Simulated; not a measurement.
# AlBiSe3 (model cell, started as cubic perovskite with Al in the octahedra): phonon inputs changed

Aim: a phonon run on AlBiSe3 (model cell, started as cubic perovskite with Al in the octahedra) at the usual settings, then tests of other inputs against it.

Calculated with an electronic-structure code; DFT PBEsol, scalar-relativistic, plane waves, PAW.

The structure was built from a prototype and need not be the compound's stable phase.

### 1. The structure

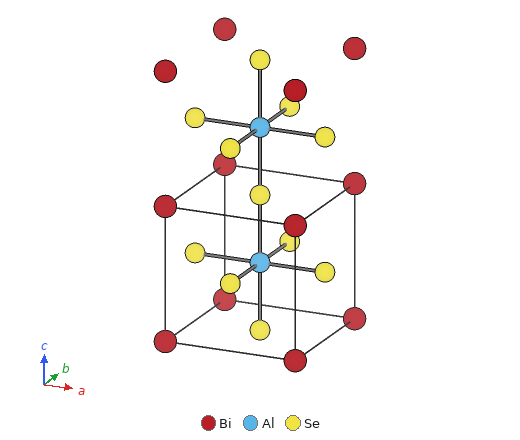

The starting structure, seen from a free direction (bismuth red, aluminium blue, selenium yellow). 1×1×2 cells are drawn. Some periodic images of atoms are drawn too.

### 2. Response at finite wavevector

The cell comes from relaxations at this level that are not shown. Stability and thermal properties need the whole zone. Linear response on a 2×2×2 q mesh gives force constants as far as a supercell of that size would.

File input.yaml:

```yaml
crystal:
  lattice:
    - [4.8529979444, 0.0, 0.0]
    - [0.0, 4.8529979444, 0.0]
    - [0.0, 0.0, 4.8529979444]
  atoms:
    - { symbol: Bi, position: [0.0, 0.0, 0.0] }
    - { symbol: Al, position: [0.5, 0.5, 0.5] }
    - { symbol: Se, position: [0.5, 0.5, 0.0] }
    - { symbol: Se, position: [0.5, 0.0, 0.5] }
    - { symbol: Se, position: [0.0, 0.5, 0.5] }
kpoints:
  mp_grid: { grid: [6, 6, 6] }
hamiltonian:
  xc: pbesol
scf:
  occupations: { method: methfessel_paxton, width: 0.15 }
output:
  eigenvalues: true
phonons:
  method: dfpt
  qmesh: [2, 2, 2]
  temperatures: { t_max: 1000, t_step: 50 }
  qpath:
    path:
      - [[0.0, 0.0, 0.0], [0.0, 0.5, 0.0], [0.5, 0.5, 0.0], [0.0, 0.0, 0.0], [0.5, 0.5, 0.5], [0.0, 0.5, 0.0]]
      - [[0.5, 0.5, 0.5], [0.5, 0.5, 0.0]]
    npoints: 10
```

The run is started by

```bash
dft run input.yaml --threads 8 --pin off --max-ram 14336MiB --backend cpu --events-out ev --progress --plain --runs-dir out
```

Numbers of over 12 decimals in the logs are rounded to 6 here.

What it wrote:

```text
Engine: dft, x86_64-unknown-linux-gnu
Pseudopotentials: kind: paw
Pseudopotential: Bi, paw, valence charge 15, recommended cutoff 420 eV (normal), Bi.paw
Pseudopotential: Al, paw, valence charge 3, recommended cutoff 420 eV (normal), Al.paw
Pseudopotential: Se, paw, valence charge 16, recommended cutoff 420 eV (normal), Se.paw
Functional definition: PBEsol
  exchange = pbesol_x
  correlation = pbesol_c
Crystal: 5 atoms, lattice volume = 114.296 Å³
Basis set: ecut = 420 eV, 2205 PW (Γ), exchange–correlation on 72×72×72 points (8 copies of the dense FFT grid, shifted against one another)
Bands: 40, of which v1, the nominal top of the filled ones, is band 33 counted from 1 (32 counted from 0)
Symmetry: 48 space group operations
k-points: 20 of 216
Non-local potential: Bi, projectors of the file, l = 0: 2, l = 1: 2, l = 2: 2, l = 3: 2
Non-local potential: Al, projectors of the file, l = 0: 2, l = 1: 2, l = 2: 1
Non-local potential: Se, projectors of the file, l = 0: 2, l = 1: 2, l = 2: 3, l = 3: 1
PAW form: soft (Blöchl's): semilocal exchange-correlation on the pseudo side does not see the compensation charge
PAW frozen core: Bi, regenerated for the run's functional, and the local potential with it (the file was generated under x = pbe(κ = 0.804, μ = 0.219515), c = pbe(β = 0.066725))
PAW frozen core: Al, regenerated for the run's functional, and the local potential with it (the file was generated under x = pbe(κ = 0.804, μ = 0.219515), c = pbe(β = 0.066725))
PAW frozen core: Se, regenerated for the run's functional, and the local potential with it (the file was generated under x = pbe(κ = 0.804, μ = 0.219515), c = pbe(β = 0.066725))
PAW one-centre angular grid: Bi, 590 points (default); XC on 64 Gauss nodes
PAW one-centre angular grid: Al, 110 points (default); XC on 64 Gauss nodes
PAW one-centre angular grid: Se, 590 points (default); XC on 64 Gauss nodes
Initial density: superposition of atomic densities (neutral atoms: chi_scale 0, normalization atom), corrected by the library's trained network
Initial wavefunctions: pseudopotential atomic-orbital guess
Functional: x = pbesol(κ = 0.804, μ = 0.123457), c = pbesol(β = 0.046)
SCF iter   1: F=—  HF=-29039.935165 eV  |F-HF|=—  |Δ(HF+E_count)|=         —  Δρ=5.01e-3  dr2=7.10e-2  ethr=1.77e-3  ⟨swp⟩=7.8  Hψ=3297  notcnv=0
preconditioner: auto → Kerker (q_TF=auto, 2.490 Å⁻¹)  [metal: Δε(μ)=0.011 eV  Ē_g=9.442 eV  σ=0.150 eV  W_gap=0.06  n_scr=26 (ndim 8)  ℏωp=17.7 eV  f_vac=0.000  D(μ)=5.38/eV (n_scr^D=56)]
SCF iter   2: F=—  HF=-29039.921775 eV  |F-HF|=—  |Δ(HF+E_count)|=   1.34e-2  S|Δr|=    0.00e0  Δρ=2.42e-3  dr2=1.46e-2  ethr=1.08e-4  ⟨swp⟩=1.0  Hψ=960  notcnv=0
SCF iter   3: F=—  HF=-29039.918536 eV  |F-HF|=—  |Δ(HF+E_count)|=   3.24e-3  S|Δr|=    0.00e0  Δρ=9.74e-4  dr2=2.87e-3  ethr=2.22e-5  ⟨swp⟩=1.9  Hψ=1068  notcnv=0
SCF iter   4: F=—  HF=-29039.917810 eV  |F-HF|=—  |Δ(HF+E_count)|=   7.26e-4  S|Δr|=    0.00e0  Δρ=3.33e-4  dr2=2.85e-4  ethr=4.35e-6  ⟨swp⟩=2.0  Hψ=1010  notcnv=0
SCF iter   5: F=—  HF=-29039.917726 eV  |F-HF|=—  |Δ(HF+E_count)|=   8.40e-5  S|Δr|=    0.00e0  Δρ=1.17e-4  dr2=1.81e-5  ethr=4.32e-7  ⟨swp⟩=2.5  Hψ=1442  notcnv=0
SCF iter   6: F=—  HF=-29039.917716 eV  |F-HF|=—  |Δ(HF+E_count)|=   1.02e-5  S|Δr|=    0.00e0  Δρ=4.20e-5  dr2=2.90e-6  ethr=2.74e-8  ⟨swp⟩=2.0  Hψ=1433  notcnv=0
SCF iter   7: F=—  HF=-29039.917709 eV  |F-HF|=—  |Δ(HF+E_count)|=   6.83e-6  S|Δr|=    0.00e0  Δρ=1.21e-5  dr2=1.99e-7  ethr=4.39e-9  ⟨swp⟩=2.1  Hψ=984  notcnv=0
SCF iter   8: F=—  HF=-29039.917709 eV  |F-HF|=—  |Δ(HF+E_count)|=   4.68e-8  S|Δr|=    0.00e0  Δρ=3.50e-6  dr2=1.97e-8  ethr=3.02e-10  ⟨swp⟩=2.0  Hψ=1432  notcnv=0
SCF iter   9: F=—  HF=-29039.917709 eV  |F-HF|=—  |Δ(HF+E_count)|=   2.67e-9  S|Δr|=    0.00e0  Δρ=7.88e-7  dr2=6.96e-10  ethr=2.98e-11  ⟨swp⟩=2.0  Hψ=1433  notcnv=0
SCF iter  10: F=—  HF=-29039.917709 eV  |F-HF|=—  |Δ(HF+E_count)|=  4.00e-11  S|Δr|=    0.00e0  Δρ=1.16e-7  dr2=1.58e-11  ethr=1.06e-12  ⟨swp⟩=2.0  Hψ=903  notcnv=0
SCF iter  11: F=-29039.917709 eV  HF=-29039.917709 eV  |F-HF|=1.46e-11  |Δ(HF+E_count)|=  3.64e-12  S|Δr|=    0.00e0  Δρ=2.37e-8  dr2=5.51e-13  ethr=1.00e-12  ⟨swp⟩=10.7  Hψ=3733  notcnv=0
SCF 1 converged in 11 iterations: F = -29039.917709 eV  dr2 = 5.51e-13
  greatest PAW one-centre occupation: 1.000 electrons in one spin orbital (limit 2), on the Se atom at site 2 (counted from 0), in its partial waves of l = 2
Initial density: read from a saved state, or passed on in memory by an earlier SCF of this step, an earlier step, the calling program or the single point that the run made first
iter 1 solved again at ethr=1.47e-7 eV; its pass at ethr=3.10e-3 eV (dr2=9.73e-5 eV) is discarded
SCF iter   1: F=—  HF=-29039.917710 eV  |F-HF|=—  |Δ(HF+E_count)|=         —  Δρ=1.74e-6  dr2=2.31e-9  ethr=1.47e-7  ⟨swp⟩=3.0  Hψ=5117  notcnv=0
eigensolver tolerance schedule: the retry pair's looser diagonalisation over-reported the residual by 42147.95 of it (diagonalisation noise at an unbounded share of the residual, at the tolerance the schedule requests for it); recorded, not acted on — ethr = c·dr2/N_el stays at c = 1.0e-1
preconditioner: auto → Kerker (q_TF=auto, 2.490 Å⁻¹)  [metal: Δε(μ)=0.023 eV  Ē_g=9.464 eV  σ=0.150 eV  W_gap=0.13  n_scr=26 (ndim 8)  ℏωp=17.7 eV  f_vac=0.000  D(μ)=4.90/eV (n_scr^D=32)]
SCF iter   2: F=—  HF=-29039.917709 eV  |F-HF|=—  |Δ(HF+E_count)|=   7.98e-7  S|Δr|=    0.00e0  Δρ=9.73e-7  dr2=7.96e-10  ethr=3.50e-12  ⟨swp⟩=4.0  Hψ=2424  notcnv=0
SCF iter   3: F=—  HF=-29039.917709 eV  |F-HF|=—  |Δ(HF+E_count)|=  2.51e-10  S|Δr|=    0.00e0  Δρ=6.23e-7  dr2=3.02e-10  ethr=1.21e-12  ⟨swp⟩=2.0  Hψ=1018  notcnv=0
SCF iter   4: F=—  HF=-29039.917709 eV  |F-HF|=—  |Δ(HF+E_count)|=  1.09e-10  S|Δr|=    0.00e0  Δρ=3.60e-7  dr2=9.84e-11  ethr=1.00e-12  ⟨swp⟩=2.0  Hψ=820  notcnv=0
SCF iter   5: F=—  HF=-29039.917709 eV  |F-HF|=—  |Δ(HF+E_count)|=  2.91e-11  S|Δr|=    0.00e0  Δρ=2.65e-7  dr2=5.35e-11  ethr=1.00e-12  ⟨swp⟩=1.0  Hψ=800  notcnv=0
SCF iter   6: F=—  HF=-29039.917709 eV  |F-HF|=—  |Δ(HF+E_count)|=  7.28e-12  S|Δr|=    0.00e0  Δρ=2.01e-7  dr2=3.11e-11  ethr=1.00e-12  ⟨swp⟩=1.0  Hψ=800  notcnv=0
SCF iter   7: F=—  HF=-29039.917709 eV  |F-HF|=—  |Δ(HF+E_count)|=  3.64e-12  S|Δr|=    0.00e0  Δρ=1.64e-7  dr2=2.07e-11  ethr=1.00e-12  ⟨swp⟩=1.0  Hψ=800  notcnv=0
SCF iter   8: F=-29039.917709 eV  HF=-29039.917709 eV  |F-HF|=1.46e-11  |Δ(HF+E_count)|=  7.28e-12  S|Δr|=    0.00e0  Δρ=1.10e-7  dr2=9.35e-12  ethr=1.00e-12  ⟨swp⟩=2.0  Hψ=1716  notcnv=0
SCF 2 converged in 8 iterations: F = -29039.917709 eV  dr2 = 9.35e-12
  greatest PAW one-centre occupation: 1.000 electrons in one spin orbital (limit 2), on the Se atom at site 3 (counted from 0), in its partial waves of l = 2
phonons: the bands overlap, so this run is a metal and interpolates without the dipole-dipole term. If the crystal is really an insulator or semiconductor, its LO-TO splitting is missing
NSCF: frozen V_eff on 20 k-points
WARN: eigensolver did not converge in 5 slots of this pass, the one above among them; of largest residual over every band (k=9): 1 band(s) unlocked (lowest unlocked band 39, counted from 0; max residual 1.01e-5 eV among the unlocked bands, 1.01e-5 eV over every band); of lowest unlocked band (k=3): band 39
NSCF: frozen V_eff on 64 k-points
DFPT response loops at q = (0, 0, 0) (fractional): preconditioner auto → Kerker (q_TF=auto, 2.490 Å⁻¹) (partly filled bands, converged f_vac=0.000); β = 1.00, the filter's whole step (`scf.mixing.beta` (0.50) is not read by the response loops under this deck's `scf.mixing.preconditioner`; to damp them name `kerker` or `kerker_dos`, under which they read `scf.mixing.beta`, and type it under 1.00, their step now; both keys bind the ground state too); Broyden in place of MSR1
NSCF: frozen V_eff on 128 k-points
DFPT response loops at q = (0, 0, -0.5) (fractional): mixed as the last ones told, above
NSCF: frozen V_eff on 128 k-points
DFPT response loops at q = (0, -0.5, -0.5) (fractional): mixed as the last ones told, above
NSCF: frozen V_eff on 128 k-points
DFPT response loops at q = (-0.5, -0.5, -0.5) (fractional): mixed as the last ones told, above
SCF converged after 11 iterations
Stability not checked: this state was not tested for a lower state beside it, because cold or Methfessel-Paxton smearing, or corrected tetrahedra, fill the levels in a way that the test cannot read (fill_not_monotonic; see scf.lower_state_search)
Free energy (F): -29039.917709 eV
Harris-Foulkes:  -29039.917709 eV  (|F-HF|=1.46e-11)
Internal energy: -29039.910506 eV  (E = F + TS)
E sigma→0 (E₀):  -29039.915908 eV
Entropy (-TS):   -0.007203 eV (-1.441 meV/atom)
Fermi energy:    9.644740 eV
--- Per-component energies (eV) ---
  E_band       = -1174.461864
  E_kinetic    = 682.989307
  E_local      = -8483.846022  (includes V_loc(G=0)·N_el)
  E_nonlocal   = -1205.257230
  E_hartree    = 3968.831015
  E_xc         = -500.818467
  E_vxc        = -469.016174  (∫ρ·V_xc dr)
  E_paw        = -16567.176994  (= ΣΔE_a)
  E_vpaw       = 363.008484  (= ΣTr[D̂ρ^β])
  E_aug_tail   = -0.002220  (compensation charges beyond the density's cutoff)
  E_ewald      = -6937.764137
  E_core_change = 3.134243  (= ΣΔE_core)
  E_smearing   = -0.007203  (= −TS)
  E_closure    = -0.000000  (closes the sum)
  Σ components = -29039.917709   (vs F -29039.917709, Δ=0.00e0)
--- Band table (eV; the first three rows and the last of 20) ---
  k-point 0: bands = [... 29 lower, 8.0163, 8.4421, 8.4421, 8.4421, 9.2051, 12.3301, 12.3301, 12.3301, ... 3 higher]
  k-point 1: bands = [... 29 lower, 7.7143, 8.2330, 8.4088, 8.4088, 10.2473, 11.4678, 11.9839, 11.9839, ... 3 higher]
  k-point 2: bands = [... 29 lower, 7.2000, 7.8771, 8.6378, 8.6378, 9.9542, 11.3348, 11.3348, 11.8713, ... 3 higher]
  k-point 19: bands = [... 29 lower, 8.3475, 10.1543, 10.1543, 10.1543, 12.2596, 12.2596, 12.2596, 13.3877, ... 3 higher]
--- Phonons (Γ-DFPT): 4 representative perturbations + reference (Σ response iterations 12) ---
  ASR residual: 1.147e-4 → 0.000e0 eV/Å²; symmetrization residual: 9.358e-6 eV/Å²
  ASR residual per site (eV/Å²): 9.41e-6 1.15e-4 5.77e-6 5.77e-6 5.77e-6
  Γ frequencies (cm⁻¹): -114.15 -114.15 -114.15 -110.21 -110.21 -110.21 0.00 0.00 0.00 49.33 49.33 49.33 339.85 339.85 339.85
--- Phonons (arbitrary-q DFPT): 4 irreducible q on the 2×2×2 mesh ---
  q = [0.0000, 0.0000, 0.0000] (star 1, of the zone-centre solve; hermiticity 1.42e-6, symmetrization 4.65e-12): -114.15 -114.15 -114.15 -110.21 -110.21 -110.21 -0.00 0.00 0.00 49.33 49.33 49.33 339.85 339.85 339.85
  q = [0.0000, 0.0000, -0.5000] (star 3, 9 solved perturbations in 504 linear systems a pass and spin channel, the states on 64 of 216 k-point pairs; hermiticity 1.75e-6, symmetrization 2.00e-12): -143.83 -101.97 -101.97 -101.53 -101.53 -31.39 -27.15 19.80 19.80 70.98 70.98 223.40 303.43 339.02 339.02
  q = [0.0000, -0.5000, -0.5000] (star 3, 9 solved perturbations in 504 linear systems a pass and spin channel, the states on 64 of 216 k-point pairs; hermiticity 1.58e-6, symmetrization 6.38e-13): -156.88 -122.61 -122.61 -77.88 -77.88 -39.03 32.85 32.85 69.60 97.19 191.61 243.59 308.72 308.72 341.03
  q = [-0.5000, -0.5000, -0.5000] (star 1, 4 solved perturbations in 184 linear systems a pass and spin channel, the states on 64 of 216 k-point pairs; hermiticity 1.00e-6, symmetrization 6.45e-12): -148.03 -148.03 -148.03 -90.75 -90.75 -90.75 77.03 77.03 77.03 189.37 189.37 261.01 319.76 319.76 319.76
  sum rule: each row above includes the acoustic sum rule's correction from the zone centre's row sums; it moved no ω² by more than (1.08 cm⁻¹)²
  mesh force constants: q→R imaginary residual 7.26e-18; ASR residual 1.147e-4 → 0.000e0 eV/Å²; symmetrization residual 2.132e-14 eV/Å²
  interpolated dispersion: 62 rows × 15 modes
  density of states and harmonic sums: on the 14×14×14 q-mesh, interpolated from the force constants of a 2×2×2 supercell (no non-analytic term)
  largest difference from the sums on the solved wave vectors: F 6.81e-2 eV, S 1.10e-4 and C_V 4.17e-5 eV/K
  zero-point energy: 0.096369 eV/cell   skipped modes (ω ≤ 0): 752, of them read as no rigid motion or as one in doubt: 749 (6.265e0 modes/cell left out, lowest -156.88 cm⁻¹)   left out of the sums: 4.18e-1 of the cell's modes: C_V's classical limit lies that fraction below 3 k_B per atom; for a crystal, a wire or a layer, F and S can be off by more, and a phonons.interpolated_qmesh denser along its periods is the remedy for the sampling
```

Elapsed: 1.7 min, on 8 threads of Intel Xeon 6975P-C (Granite Rapids), shared host; peak memory 1.4 GiB.

Numbers from this step:

| Quantity | Value |
| --- | --- |
| volume per atom | 22.86 Å³ |
| gap on the k-mesh | 0 eV |
| sum-rule residual before enforcement | 1.15e-4 eV/Å² |
| lowest frequency on the path | -156.9 cm⁻¹ |
| point group | m-3m |
| highest frequency on the path or at a solved wavevector | 341.0 cm⁻¹ |
| highest optical mode at the zone centre (no LO-TO term) | 339.9 cm⁻¹ |
| lowest optical zone-centre mode | -114.2 cm⁻¹ |
| lowest mode on the q mesh (acoustic modes at Γ apart) | -156.9 cm⁻¹ |

Frequencies (cm⁻¹) solved at each irreducible wavevector; negative means imaginary. Frequencies by wavevector, by row:

```
q in reciprocal lattice units  star  mode 1  mode 2  mode 3  mode 4  mode 13  mode 14  mode 15
                        0 0 0     1  -114.2  -114.2  -114.2  -110.2    339.9    339.9    339.9
                     0 0 -0.5     3  -143.8    -102    -102  -101.5    303.4      339      339
                  0 -0.5 -0.5     3  -156.9  -122.6  -122.6   -77.9    308.7    308.7      341
               -0.5 -0.5 -0.5     1    -148    -148    -148   -90.8    319.8    319.8    319.8
```

Symmetry leaves 4 wavevectors to solve. The lowest mode among them, the acoustic zeros apart, lies at q = (0, -0.5, -0.5) and is imaginary, 156.9i cm⁻¹, so the energy falls along it.

### 3. Test: first element's mass doubled

The change under test: first element's mass doubled. Force constants stay, and frequencies scale with the masses.

input.yaml, as its differences from that of step 2:

```diff
@@ -28 +28,2 @@
     npoints: 10
+  masses: [{ species: Bi, mass: 417.961 }]
```

What it wrote:

```text
[...]
Crystal: 5 atoms, lattice volume = 114.296 Å³
Basis set: ecut = 420 eV, 2205 PW (Γ), exchange–correlation on 72×72×72 points (8 copies of the dense FFT grid, shifted against one another)
Bands: 40, of which v1, the nominal top of the filled ones, is band 33 counted from 1 (32 counted from 0)
Symmetry: 48 space group operations
k-points: 20 of 216
[...]
SCF iter   1: F=—  HF=-29039.935165 eV  |F-HF|=—  |Δ(HF+E_count)|=         —  Δρ=5.01e-3  dr2=7.10e-2  ethr=1.77e-3  ⟨swp⟩=7.8  Hψ=3297  notcnv=0
[...]
SCF iter  11: F=-29039.917709 eV  HF=-29039.917709 eV  |F-HF|=1.46e-11  |Δ(HF+E_count)|=  3.64e-12  S|Δr|=    0.00e0  Δρ=2.37e-8  dr2=5.51e-13  ethr=1.00e-12  ⟨swp⟩=10.7  Hψ=3733  notcnv=0
SCF 1 converged in 11 iterations: F = -29039.917709 eV  dr2 = 5.51e-13
[...]
SCF iter   8: F=-29039.917709 eV  HF=-29039.917709 eV  |F-HF|=1.46e-11  |Δ(HF+E_count)|=  7.28e-12  S|Δr|=    0.00e0  Δρ=1.10e-7  dr2=9.35e-12  ethr=1.00e-12  ⟨swp⟩=2.0  Hψ=1716  notcnv=0
SCF 2 converged in 8 iterations: F = -29039.917709 eV  dr2 = 9.35e-12
[...]
NSCF: frozen V_eff on 20 k-points
[...]
SCF converged after 11 iterations
[...]
Free energy (F): -29039.917709 eV
[...]
Internal energy: -29039.910506 eV  (E = F + TS)
E sigma→0 (E₀):  -29039.915908 eV
Entropy (-TS):   -0.007203 eV (-1.441 meV/atom)
Fermi energy:    9.644740 eV
[...]
--- Band table (eV; the first three rows and the last of 20) ---
  k-point 0: bands = [... 29 lower, 8.0163, 8.4421, 8.4421, 8.4421, 9.2051, 12.3301, 12.3301, 12.3301, ... 3 higher]
  k-point 1: bands = [... 29 lower, 7.7143, 8.2330, 8.4088, 8.4088, 10.2473, 11.4678, 11.9839, 11.9839, ... 3 higher]
  k-point 2: bands = [... 29 lower, 7.2000, 7.8771, 8.6378, 8.6378, 9.9542, 11.3348, 11.3348, 11.8713, ... 3 higher]
  k-point 19: bands = [... 29 lower, 8.3475, 10.1543, 10.1543, 10.1543, 12.2596, 12.2596, 12.2596, 13.3877, ... 3 higher]
[...]
ASR residual: 1.147e-4 → 0.000e0 eV/Å²; symmetrization residual: 9.358e-6 eV/Å²
  ASR residual per site (eV/Å²): 9.41e-6 1.15e-4 5.77e-6 5.77e-6 5.77e-6
[...]
--- Phonons (arbitrary-q DFPT): 4 irreducible q on the 2×2×2 mesh ---
[...]
interpolated dispersion: 62 rows × 15 modes
[...]
```

The job ended after 56 s (8 threads; peak memory 1.4 GiB).

This step gave:

| Property | Result |
| --- | --- |
| highest optical mode at the zone centre (no LO-TO term) | 339.8 cm⁻¹ |

Frequencies (cm⁻¹) solved at each irreducible wavevector; negative means imaginary. Frequencies by wavevector, by row:

```
q in reciprocal lattice units  star  mode 1  mode 2  mode 3  mode 4  mode 13  mode 14  mode 15
                        0 0 0     1  -114.2  -114.2  -114.2   -97.9    339.8    339.8    339.8
                     0 0 -0.5     3  -143.8    -102    -102   -90.6    303.4      339      339
                  0 -0.5 -0.5     3  -156.9    -113    -113   -77.9    308.5    308.5      341
               -0.5 -0.5 -0.5     1    -148    -148    -148   -70.5    319.8    319.8    319.8
```

With first element's mass doubled the modes on the same q mesh, paired by rank, move by up to 20.3 cm⁻¹.

(Part 1 of 2 ends here.)

[Logs are printed without paths, hosts, clocks, repeated set-up lines and the standing remarks that a program may print on its own settings, such as how far it seeks lower states.]

[Hosts, paths, dates, database ids (printed as entryN), source tags and the programs' standing remarks are cut or masked in the printed files.]
